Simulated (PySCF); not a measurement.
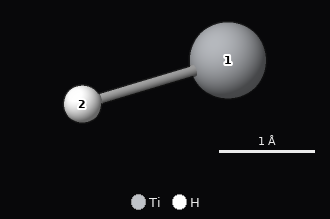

The input geometry (ball-and-stick view, seen at a tilt; atoms are numbered from 1 in the order of the input). Sticks mark near contacts. Bond lengths as drawn: H–Ti 1.76 Å.

## Run report: TiH (charge +1), single-point calculation

The run: single-point calculation of TiH, charge +1, multiplicity 3. Method and program: UKS r2SCAN-D4/def2-TZVPP (PySCF 2.14.0).

The geometry comes from this level: PBE0-D4/def2-TZVPP.

## Input file
```python
import json, numpy as np
from pyscf import gto, scf, dft, mp, cc, lib
mol = gto.M(atom="""
Ti    -0.000752    -0.000896    -0.104143
H      0.000152     0.000244     1.655649
""", basis='def2-TZVPP', charge=1, spin=2, verbose=3, max_memory=4000)
def mean_field(mol):
    mf = dft.UKS(mol, xc='r2scan')
    mf.grids.level = 4
    mf.disp = "d4"
    mf.conv_tol = 1e-9; mf.chkfile = None; mf.max_cycle = 100
    return mf
last = {}
def solved(mol):
    mf = mean_field(mol); mf.kernel(last.get('dm'))
    if not mf.converged: mf = mf.newton().run(mf.mo_coeff, mf.mo_occ).undo_soscf()
    for _ in range(2 if mol.verbose or not last else 0):   # follow an internal instability downhill
        mo, _, stable, _ = mf.stability(return_status=True)
        if stable: break
        mf.kernel(mf.make_rdm1(mo, mf.mo_occ))
        if not mf.converged: mf = mf.newton().run(mf.mo_coeff, mf.mo_occ).undo_soscf()
    assert mf.converged
    last['dm'] = mf.make_rdm1()
    return mf
out = {}
def energy(mol, gradient=False):
    mf = out['mf'] = solved(mol)
    e = mf.e_tot
    out.update(e=e, ref=mf.e_tot)
    if not gradient: return e
    return e, mf.nuc_grad_method().kernel()
print('Total energy: %.8f Eh' % energy(mol))
mf = out.pop('mf')
out['s2'] = mf.spin_square()[0]
out['dipole'] = mf.dip_moment(unit='Debye').tolist()
out['x'] = mol.atom_coords(unit='angstrom').tolist()
json.dump(out, open('result.json', 'w'))
```

Launched with:
```bash
OMP_NUM_THREADS=2 python input.py
```

## What the program printed
```
WARN: HOMO -0.166191587672895 >= LUMO -0.166810472364285
converged SCF energy = -849.659751678048  <S^2> = 2.0313932  2S+1 = 3.0208563
<class 'pyscf.dft.uks.UKS'> wavefunction has an internal instability
converged SCF energy = -849.665059838842  <S^2> = 2.0190929  2S+1 = 3.0127017
<class 'pyscf.dft.uks.UKS'> wavefunction is stable in the internal stability analysis
Total energy: -849.66505984 Eh
WARN: System has nonzero charge 1; the dipole moment is origin-dependent.
Location of origin: [0. 0. 0.]
Dipole moment(X, Y, Z, Debye): -0.00521, -0.00619, -3.51230
```

## Summary

| quantity | value |
| --- | --- |
| outcome | converged |
| total energy | −23120.5641 eV |
| ⟨S²⟩ | 2.019 |
| SCF solution under orbital rotations | stable |
| hardware | 2 threads of AMD EPYC (Zen 3), 189 GiB of memory available, shared host |
| wall time | 2 min (CPU time 3.6 min) |
| peak memory | 0.92 GiB |
